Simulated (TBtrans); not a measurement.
# Eigenchannels: Al chain with one O atom in line

The transmission of an Al chain with one O atom in line is taken apart here into eigenchannels, independent ways through the junction (PBE in SIESTA and TBtrans, DZP basis). They are numbered by size at each energy, so that one number can stand for different waves at different energies. Both spins are treated alike.

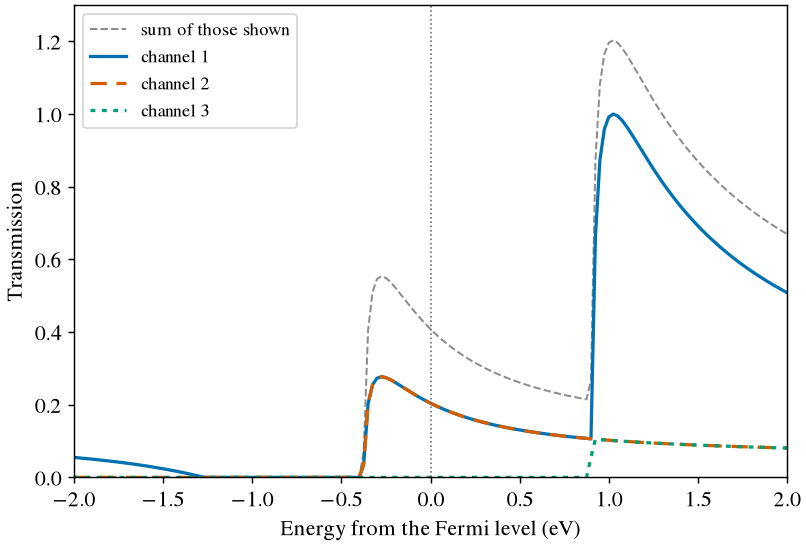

At the Fermi level channel 1, channel 2 and channel 3 pass 0.20, 0.20 and 0.00 of an electron wave for each spin. In this window channel 2 passes more than a tenth only between −0.35 and 1.05 eV. The leads are straight, evenly spaced chains, which a free chain of such atoms needn't be.

Unless a measurement is named, the values are calculated.

Run time: 1.6 s on 2 MPI ranks of Intel Xeon Platinum 8375C at 2.90GHz (Ice Lake), shared host (TBtrans, transmission, PBE, Al12O, 13 atoms, k-mesh 1×1×2, basis DZP, transverse mesh 1×1). The earlier runs whose files it reads are not counted.
